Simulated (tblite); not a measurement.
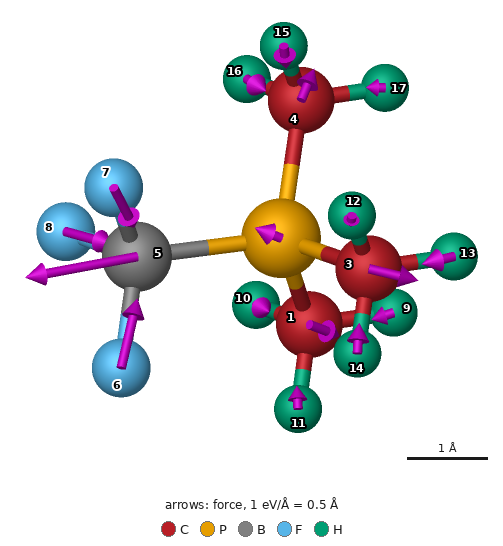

Starting geometry of C3H9BF3P with the computed forces as purple arrows. Style: ball-and-stick. Shown at a tilt.

Theory: GFN2-xTB geometry optimisation, gas phase (tblite). 

> What follows when this structure is relaxed?

It isn't relaxed: the largest force vector, on the B atom, is 2.99 eV/Å. The final displacements follow the starting forces only in part (cosine between the two patterns 0.40). After 27 geometry steps the energy has fallen by 49.9 kJ/mol. The B atom moves most after the best rigid fit: 0.28 Å. By element the largest moves are B 0.28 Å, F 0.16 Å, H 0.11 Å, P 0.09 Å, C 0.08 Å. Near-neighbour distances that change, for instance: B–P 1.900 → 2.088 Å, B–F 1.462 → 1.358 Å, C–H 1.125 → 1.088 Å, C–P 1.801 → 1.829 Å. Bond angles that change, for instance: C–P–C 110.3° → 104.3°, C–P–C 109.5° → 104.3°, P–B–F 109.9° → 105.0°.

Timing: the GFN2-xTB geometry optimisation behind this (17 atoms in its input) needed 0.18 s (wall time) on one thread of Arm Neoverse V1, with a peak memory of 0.18 GiB. The host was shared with other jobs.
